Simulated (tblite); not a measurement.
## C5H10F2: geometry relaxation

C5H10F2, computed with GFN2-xTB geometry optimisation, gas phase (tblite 0.8.0).

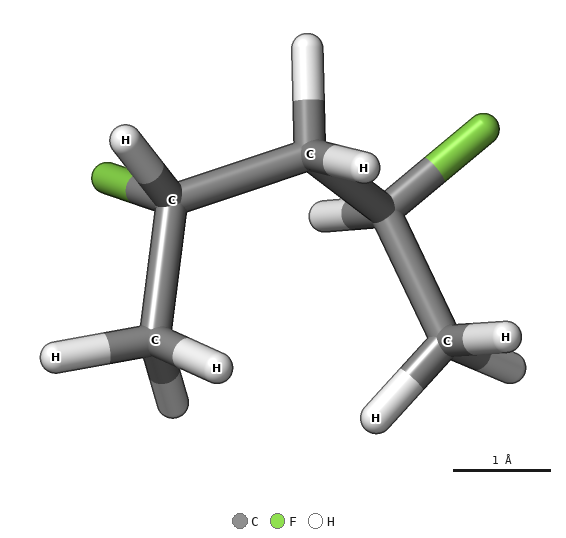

Fig. 1: The input geometry (stick view, seen at a tilt).

**Input**
```
{"job": {"xc": "GFN2-xTB", "basis": "xTB", "kind": "relax"}, "charge": 0, "multiplicity": 1}
C      1.447500     1.086700     0.429400
C      1.429300    -0.356900    -0.015200
F      1.824000    -0.417500    -1.309000
C      0.108200    -1.091500     0.136300
C     -1.025000    -0.615700    -0.747800
C     -1.802000     0.576100    -0.218400
F     -1.924900    -1.639700    -0.846800
H      0.985800     1.224300     1.418500
H      0.940100     1.722500    -0.300600
H      2.466500     1.452800     0.488200
H      2.192700    -0.902400     0.567700
H      0.286400    -2.155100    -0.106300
H     -0.216500    -1.093800     1.203700
H     -0.665800    -0.417000    -1.774400
H     -2.157100     0.388800     0.802600
H     -1.212100     1.496200    -0.196100
H     -2.684100     0.754200    -0.829300
```

The first line tells a small driver script what to run in tblite; the rest is the geometry in Å.

Machine: 1 CPU thread, shared host.

Launched with:
```bash
OMP_NUM_THREADS=1 python <driver script> task.json out
```

**What the program printed**
```
step      E/eV     max force
  0    -687.83715    1.196
  1    -687.89472    0.269
  2    -687.90004    0.131
  3    -687.90338    0.121
  4    -687.90549    0.079
  5    -687.90645    0.064
  6    -687.90700    0.055
  7    -687.90746    0.059
  8    -687.90784    0.051
  9    -687.90811    0.044
 10    -687.90837    0.048
 11    -687.90866    0.044
 12    -687.90896    0.044
 13    -687.90924    0.043
 14    -687.90947    0.050
 15    -687.90972    0.055
 16    -687.91001    0.050
 17    -687.91035    0.049
 18    -687.91071    0.048
 19    -687.91105    0.047
 20    -687.91136    0.043
 21    -687.91162    0.051
 22    -687.91187    0.043
 23    -687.91214    0.045
 24    -687.91239    0.047
 25    -687.91261    0.036
 26    -687.91261    0.036
 27    -687.91270    0.032
 28    -687.91288    0.022
 29    -687.91296    0.027
 30    -687.91309    0.027
 31    -687.91319    0.026
 32    -687.91334    0.031
 33    -687.91351    0.037
 34    -687.91369    0.036
 35    -687.91384    0.030
 36    -687.91397    0.029
 37    -687.91411    0.034
 38    -687.91428    0.036
 39    -687.91444    0.033
 40    -687.91457    0.028
 41    -687.91469    0.027
 42    -687.91482    0.035
 43    -687.91495    0.031
 44    -687.91509    0.030
 45    -687.91524    0.029
 46    -687.91545    0.040
 47    -687.91576    0.049
 48    -687.91615    0.050
 49    -687.91656    0.050
 50    -687.91698    0.056
 51    -687.91745    0.064
 52    -687.91792    0.056
 53    -687.91829    0.039
 54    -687.91854    0.035
 55    -687.91875    0.040
 56    -687.91902    0.049
 57    -687.91938    0.041
 58    -687.91975    0.043
 59    -687.92007    0.038
 60    -687.92044    0.051
 61    -687.92092    0.062
 62    -687.92146    0.064
 63    -687.92186    0.063
 64    -687.92204    0.043
 65    -687.92236    0.029
 66    -687.92258    0.034
 67    -687.92276    0.036
 68    -687.92292    0.027
 69    -687.92302    0.022
 70    -687.92311    0.018
 71    -687.92319    0.019
 72    -687.92326    0.021
 73    -687.92332    0.020
 74    -687.92337    0.016
 75    -687.92342    0.017
 76    -687.92347    0.017
 77    -687.92351    0.016
 78    -687.92356    0.016
 79    -687.92365    0.022
 80    -687.92378    0.029
 81    -687.92392    0.025
 82    -687.92402    0.025
 83    -687.92408    0.025
 84    -687.92415    0.022
 85    -687.92424    0.019
 86    -687.92433    0.015
 87    -687.92436    0.012
 88    -687.92438    0.009
 89    -687.92439    0.007
 90    -687.92441    0.007
 91    -687.92442    0.007
 92    -687.92443    0.008
 93    -687.92444    0.009
 94    -687.92446    0.008
 95    -687.92447    0.006
 96    -687.92448    0.007
 97    -687.92449    0.007
 98    -687.92450    0.007
 99    -687.92450    0.006
100    -687.92451    0.004
101    -687.92451    0.004
```

**Trajectory as extended XYZ (Å, eV, eV/Å), 12 frames, from step=0 to step=101**
```
17
Properties=species:S:1:pos:R:3:forces:R:3 step=0 energy=-687.83715
C     1.4475    1.0867    0.4294   -0.3110   0.7640   0.2710
C     1.4293   -0.3569   -0.0152    0.0910  -0.1280   1.0350
F     1.8240   -0.4175   -1.3090    0.2960  -0.0680  -0.9250
C     0.1082   -1.0915    0.1363   -0.1290  -0.7570   0.9170
C    -1.0250   -0.6157   -0.7478    0.0200   0.7210  -0.2800
C    -1.8020    0.5761   -0.2184   -0.1220   0.5610   0.4890
F    -1.9249   -1.6397   -0.8468   -0.3740  -0.6140  -0.1800
H     0.9858    1.2243    1.4185    0.1130  -0.1790  -0.4340
H     0.9401    1.7225   -0.3006   -0.0430  -0.1530   0.1330
H     2.4665    1.4528    0.4882    0.1840  -0.0600   0.0170
H     2.1927   -0.9024    0.5677   -0.0430  -0.0650  -0.0940
H     0.2864   -2.1551   -0.1063   -0.0320   0.3130  -0.0860
H    -0.2165   -1.0938    1.2037    0.2400   0.2040  -0.6080
H    -0.6658   -0.4170   -1.7744   -0.0270  -0.0900   0.1790
H    -2.1571    0.3888    0.8026    0.1500  -0.0890  -0.2130
H    -1.2121    1.4962   -0.1961   -0.0630  -0.2930  -0.1040
H    -2.6841    0.7542   -0.8293    0.0520  -0.0660  -0.1190
17
Properties=species:S:1:pos:R:3:forces:R:3 step=9 energy=-687.90811
C     1.4495    1.1015    0.4318   -0.0060   0.0160   0.0020
C     1.4354   -0.3587    0.0046    0.0070   0.0040  -0.0030
F     1.8321   -0.4259   -1.3213    0.0010  -0.0130  -0.0170
C     0.1040   -1.0971    0.1553   -0.0020  -0.0030  -0.0080
C    -1.0341   -0.6037   -0.7410   -0.0090   0.0250  -0.0060
C    -1.8135    0.5854   -0.2060   -0.0190   0.0250   0.0070
F    -1.9324   -1.6561   -0.8721    0.0240  -0.0170  -0.0100
H     0.9814    1.2158    1.4041    0.0020  -0.0190   0.0200
H     0.9250    1.7135   -0.2959   -0.0070  -0.0050  -0.0240
H     2.4761    1.4556    0.4903   -0.0030   0.0040  -0.0050
H     2.2009   -0.9140    0.5638    0.0040  -0.0170   0.0090
H     0.2795   -2.1399   -0.1207   -0.0060  -0.0300   0.0310
H    -0.2041   -1.0693    1.2014    0.0130   0.0090   0.0020
H    -0.6626   -0.4159   -1.7556    0.0240   0.0260  -0.0130
H    -2.1530    0.3824    0.8070   -0.0150   0.0000   0.0020
H    -1.2079    1.4835   -0.2065    0.0120   0.0090   0.0050
H    -2.6831    0.7548   -0.8368   -0.0190  -0.0140   0.0080
17
Properties=species:S:1:pos:R:3:forces:R:3 step=18 energy=-687.91071
C     1.4492    1.0941    0.4240   -0.0030   0.0100   0.0150
C     1.4422   -0.3669    0.0006    0.0090   0.0000  -0.0110
F     1.8373   -0.4388   -1.3246    0.0030  -0.0210  -0.0240
C     0.1060   -1.0931    0.1606   -0.0200   0.0090   0.0100
C    -1.0270   -0.5942   -0.7404   -0.0150   0.0120  -0.0250
C    -1.8225    0.5842   -0.2017   -0.0080   0.0050   0.0150
F    -1.9081   -1.6557   -0.9045   -0.0210   0.0090   0.0000
H     0.9838    1.1978    1.3983   -0.0100   0.0170   0.0340
H     0.9132    1.6992   -0.3012    0.0050  -0.0050  -0.0130
H     2.4706    1.4621    0.4819    0.0110  -0.0120  -0.0230
H     2.2049   -0.9236    0.5620    0.0180   0.0010   0.0060
H     0.2642   -2.1448   -0.0928    0.0070   0.0060  -0.0080
H    -0.1953   -1.0426    1.2069   -0.0200   0.0040   0.0360
H    -0.6453   -0.3819   -1.7461    0.0370   0.0060  -0.0300
H    -2.1626    0.3819    0.8108    0.0030  -0.0260   0.0240
H    -1.2217    1.4861   -0.2025   -0.0110   0.0100   0.0090
H    -2.6960    0.7484   -0.8291    0.0140  -0.0260  -0.0140
17
Properties=species:S:1:pos:R:3:forces:R:3 step=27 energy=-687.91270
C     1.4502    1.0884    0.4185    0.0120   0.0050  -0.0090
C     1.4459   -0.3742    0.0010   -0.0010   0.0000   0.0030
F     1.8361   -0.4572   -1.3255   -0.0050   0.0080  -0.0070
C     0.1038   -1.0875    0.1691   -0.0060  -0.0060   0.0070
C    -1.0171   -0.5815   -0.7441   -0.0020   0.0020   0.0010
C    -1.8289    0.5816   -0.1954   -0.0010  -0.0040  -0.0040
F    -1.8952   -1.6407   -0.9370    0.0060  -0.0080  -0.0090
H     0.9905    1.1941    1.3967    0.0230   0.0180  -0.0120
H     0.9057    1.6852   -0.3075    0.0010   0.0050   0.0020
H     2.4710    1.4592    0.4632    0.0090   0.0070  -0.0020
H     2.2131   -0.9274    0.5600   -0.0150  -0.0090   0.0250
H     0.2524   -2.1432   -0.0704   -0.0040  -0.0080  -0.0140
H    -0.2012   -1.0189    1.2140   -0.0050  -0.0070   0.0120
H    -0.6185   -0.3538   -1.7409    0.0030   0.0050   0.0030
H    -2.1654    0.3629    0.8160   -0.0050  -0.0080  -0.0190
H    -1.2470    1.4964   -0.1881   -0.0080  -0.0100   0.0070
H    -2.7024    0.7288   -0.8272   -0.0020   0.0080   0.0170
17
Properties=species:S:1:pos:R:3:forces:R:3 step=36 energy=-687.91397
C     1.4583    1.0945    0.4154   -0.0010  -0.0150  -0.0130
C     1.4412   -0.3717    0.0079    0.0090  -0.0150  -0.0090
F     1.8349   -0.4615   -1.3177    0.0120   0.0010   0.0020
C     0.0988   -1.0866    0.1698    0.0050  -0.0030   0.0080
C    -1.0198   -0.5810   -0.7460    0.0120  -0.0130  -0.0020
C    -1.8356    0.5770   -0.1937    0.0110  -0.0120  -0.0050
F    -1.8900   -1.6449   -0.9498   -0.0070   0.0160  -0.0050
H     1.0102    1.2140    1.3971    0.0050   0.0030  -0.0080
H     0.9130    1.6896   -0.3114   -0.0120   0.0040   0.0040
H     2.4823    1.4592    0.4472    0.0020  -0.0130  -0.0040
H     2.2005   -0.9294    0.5731    0.0110   0.0120   0.0130
H     0.2504   -2.1406   -0.0782    0.0100   0.0030  -0.0050
H    -0.2062   -1.0297    1.2152   -0.0220   0.0160   0.0100
H    -0.6130   -0.3489   -1.7386   -0.0170   0.0170   0.0010
H    -2.1741    0.3491    0.8146   -0.0100   0.0020  -0.0040
H    -1.2500    1.4891   -0.1781   -0.0080   0.0050   0.0190
H    -2.7077    0.7337   -0.8244   -0.0010  -0.0080  -0.0010
17
Properties=species:S:1:pos:R:3:forces:R:3 step=45 energy=-687.91524
C     1.4670    1.0983    0.4054   -0.0080  -0.0180   0.0000
C     1.4404   -0.3723    0.0163    0.0090  -0.0140  -0.0180
F     1.8470   -0.4776   -1.3043    0.0190  -0.0110  -0.0070
C     0.0958   -1.0858    0.1686    0.0050   0.0120   0.0150
C    -1.0197   -0.5762   -0.7491    0.0170  -0.0120  -0.0030
C    -1.8441    0.5710   -0.1867    0.0040  -0.0180  -0.0100
F    -1.8855   -1.6406   -0.9691    0.0050   0.0110  -0.0040
H     1.0371    1.2320    1.3929   -0.0040  -0.0040   0.0110
H     0.9128    1.6910   -0.3167    0.0050  -0.0060  -0.0060
H     2.4962    1.4501    0.4173   -0.0190   0.0200  -0.0100
H     2.1943   -0.9223    0.5971   -0.0090  -0.0090  -0.0040
H     0.2531   -2.1394   -0.0798   -0.0160   0.0240  -0.0040
H    -0.2210   -1.0293    1.2103    0.0090   0.0050   0.0270
H    -0.6132   -0.3283   -1.7378    0.0050   0.0060   0.0000
H    -2.1964    0.3256    0.8127    0.0010  -0.0010  -0.0010
H    -1.2620    1.4849   -0.1481   -0.0140  -0.0060   0.0130
H    -2.7086    0.7310   -0.8266   -0.0070   0.0200  -0.0010
17
Properties=species:S:1:pos:R:3:forces:R:3 step=55 energy=-687.91875
C     1.4834    1.0971    0.3702   -0.0060  -0.0150   0.0050
C     1.4533   -0.3854    0.0310    0.0040  -0.0030  -0.0150
F     1.9035   -0.5470   -1.2693   -0.0310   0.0060  -0.0100
C     0.0916   -1.0690    0.1723    0.0240  -0.0040   0.0100
C    -1.0124   -0.5483   -0.7547    0.0330  -0.0220  -0.0010
C    -1.8751    0.5572   -0.1675    0.0130  -0.0180   0.0020
F    -1.8521   -1.6207   -1.0313    0.0040   0.0130  -0.0080
H     1.0966    1.2501    1.3730   -0.0100   0.0210   0.0020
H     0.8912    1.6656   -0.3416    0.0050  -0.0230  -0.0050
H     2.5075    1.4614    0.3274   -0.0110  -0.0080  -0.0040
H     2.1790   -0.9267    0.6558   -0.0140   0.0200  -0.0090
H     0.2309   -2.1254   -0.0727   -0.0060   0.0000   0.0170
H    -0.2255   -1.0007    1.2138   -0.0080  -0.0070   0.0000
H    -0.5909   -0.2606   -1.7259    0.0180   0.0230   0.0050
H    -2.2670    0.2430    0.7970   -0.0200   0.0060   0.0090
H    -1.3085    1.4729   -0.0405    0.0060  -0.0070  -0.0020
H    -2.7125    0.7484   -0.8346    0.0000   0.0180   0.0020
17
Properties=species:S:1:pos:R:3:forces:R:3 step=64 energy=-687.92204
C     1.4786    1.0900    0.3435    0.0110   0.0160  -0.0110
C     1.4539   -0.3989    0.0399    0.0100   0.0160  -0.0100
F     1.8978   -0.5793   -1.2604   -0.0070  -0.0250  -0.0040
C     0.0877   -1.0689    0.1911    0.0330   0.0100   0.0100
C    -0.9956   -0.5295   -0.7517    0.0320  -0.0210   0.0200
C    -1.8865    0.5466   -0.1497    0.0180  -0.0300  -0.0160
F    -1.8086   -1.5988   -1.1011   -0.0260   0.0170  -0.0150
H     1.1133    1.2745    1.3486   -0.0350  -0.0040   0.0040
H     0.8692    1.6272   -0.3772   -0.0100   0.0250   0.0100
H     2.4970    1.4607    0.2678    0.0400   0.0090  -0.0040
H     2.1843   -0.9250    0.6709   -0.0240  -0.0060  -0.0040
H     0.2144   -2.1301   -0.0395   -0.0250   0.0140  -0.0010
H    -0.2310   -0.9831    1.2309   -0.0120  -0.0030  -0.0120
H    -0.5455   -0.1907   -1.6938    0.0020  -0.0230   0.0020
H    -2.3205    0.1916    0.7813   -0.0140  -0.0160   0.0230
H    -1.3209    1.4511    0.0426    0.0000   0.0160   0.0160
H    -2.6946    0.7748   -0.8408    0.0050   0.0040  -0.0060
17
Properties=species:S:1:pos:R:3:forces:R:3 step=73 energy=-687.92332
C     1.4851    1.0920    0.3237   -0.0050   0.0110   0.0010
C     1.4545   -0.4024    0.0445    0.0070   0.0070  -0.0010
F     1.9052   -0.6124   -1.2488   -0.0020  -0.0010  -0.0030
C     0.0847   -1.0643    0.1978    0.0120   0.0000   0.0030
C    -0.9878   -0.5186   -0.7516    0.0050  -0.0100   0.0030
C    -1.8948    0.5366   -0.1384    0.0010  -0.0010  -0.0060
F    -1.7921   -1.5820   -1.1375   -0.0030  -0.0040   0.0000
H     1.1301    1.2885    1.3305   -0.0040  -0.0030   0.0140
H     0.8641    1.6248   -0.3904    0.0010  -0.0010  -0.0200
H     2.5033    1.4616    0.2291    0.0080  -0.0100   0.0080
H     2.1759   -0.9216    0.6906    0.0010   0.0000   0.0010
H     0.2027   -2.1270   -0.0285   -0.0020   0.0010   0.0000
H    -0.2388   -0.9729    1.2354    0.0010   0.0060  -0.0020
H    -0.5242   -0.1608   -1.6800   -0.0110  -0.0020   0.0010
H    -2.3529    0.1485    0.7687   -0.0030  -0.0040  -0.0080
H    -1.3381    1.4361    0.1009    0.0030  -0.0020   0.0090
H    -2.6839    0.7860   -0.8437   -0.0080   0.0140   0.0020
17
Properties=species:S:1:pos:R:3:forces:R:3 step=82 energy=-687.92402
C     1.4876    1.0943    0.3157   -0.0030   0.0030   0.0010
C     1.4541   -0.4005    0.0427    0.0060  -0.0080  -0.0030
F     1.9037   -0.6182   -1.2494    0.0060  -0.0010  -0.0090
C     0.0837   -1.0600    0.2002    0.0050  -0.0040  -0.0020
C    -0.9885   -0.5189   -0.7531    0.0040   0.0000   0.0040
C    -1.8976    0.5315   -0.1341   -0.0030  -0.0030  -0.0020
F    -1.7875   -1.5845   -1.1438   -0.0070   0.0040   0.0160
H     1.1207    1.2929    1.3179   -0.0070   0.0170   0.0070
H     0.8795    1.6262   -0.4101   -0.0020   0.0090  -0.0060
H     2.5099    1.4556    0.2347    0.0020   0.0100   0.0020
H     2.1760   -0.9142    0.6921   -0.0010  -0.0250   0.0000
H     0.2001   -2.1244   -0.0179    0.0000  -0.0040  -0.0030
H    -0.2391   -0.9602    1.2373   -0.0030   0.0030  -0.0070
H    -0.5258   -0.1589   -1.6807    0.0030   0.0110   0.0060
H    -2.3744    0.1219    0.7536   -0.0110   0.0060   0.0030
H    -1.3363    1.4182    0.1404    0.0110  -0.0100   0.0050
H    -2.6731    0.8112   -0.8432    0.0010  -0.0090  -0.0120
17
Properties=species:S:1:pos:R:3:forces:R:3 step=91 energy=-687.92442
C     1.4884    1.0954    0.3138   -0.0010   0.0010  -0.0010
C     1.4553   -0.4002    0.0402    0.0040  -0.0010   0.0000
F     1.9040   -0.6164   -1.2525   -0.0030   0.0010  -0.0040
C     0.0847   -1.0592    0.2000    0.0040  -0.0020   0.0020
C    -0.9897   -0.5205   -0.7515    0.0020   0.0010   0.0020
C    -1.8979    0.5295   -0.1318   -0.0060   0.0030   0.0000
F    -1.7893   -1.5872   -1.1380    0.0010   0.0060   0.0010
H     1.1095    1.2985    1.3108   -0.0030  -0.0010   0.0000
H     0.8899    1.6274   -0.4206   -0.0030   0.0000  -0.0010
H     2.5115    1.4572    0.2447    0.0020  -0.0010  -0.0010
H     2.1763   -0.9184    0.6873    0.0030   0.0000   0.0060
H     0.1999   -2.1245   -0.0144    0.0020  -0.0010  -0.0030
H    -0.2374   -0.9546    1.2368    0.0020  -0.0060   0.0020
H    -0.5295   -0.1586   -1.6797    0.0000  -0.0050   0.0010
H    -2.3888    0.1149    0.7461    0.0000   0.0040   0.0010
H    -1.3308    1.4075    0.1584   -0.0040  -0.0030   0.0010
H    -2.6630    0.8212   -0.8473    0.0000   0.0040  -0.0050
17
Properties=species:S:1:pos:R:3:forces:R:3 step=101 energy=-687.92451
C     1.4877    1.0956    0.3127   -0.0010   0.0010  -0.0010
C     1.4559   -0.4002    0.0399    0.0010   0.0010   0.0000
F     1.9030   -0.6162   -1.2535    0.0000   0.0000  -0.0010
C     0.0860   -1.0606    0.2008    0.0010  -0.0010   0.0010
C    -0.9896   -0.5205   -0.7488    0.0000   0.0010   0.0010
C    -1.8983    0.5309   -0.1315   -0.0010   0.0020   0.0020
F    -1.7908   -1.5866   -1.1339    0.0010   0.0010   0.0000
H     1.1049    1.2990    1.3084    0.0020   0.0000  -0.0010
H     0.8913    1.6268   -0.4239   -0.0020  -0.0010   0.0000
H     2.5111    1.4576    0.2468   -0.0030   0.0000   0.0010
H     2.1785   -0.9173    0.6864   -0.0010   0.0000   0.0020
H     0.2023   -2.1249   -0.0176    0.0000  -0.0010  -0.0020
H    -0.2343   -0.9603    1.2385   -0.0020   0.0000   0.0000
H    -0.5292   -0.1606   -1.6777   -0.0020  -0.0010   0.0010
H    -2.3954    0.1165    0.7430    0.0020  -0.0020  -0.0010
H    -1.3316    1.4073    0.1640    0.0020  -0.0020  -0.0020
H    -2.6585    0.8256   -0.8513    0.0030   0.0020   0.0000
```

**Results in brief**

| quantity | value |
| --- | --- |
| outcome | converged |
| total energy | −687.9245 eV |
| wall time | 0.51 s |
| peak memory | 0.2 GiB |

Hardware: one thread of Arm Neoverse V1. The machine was shared with other jobs.
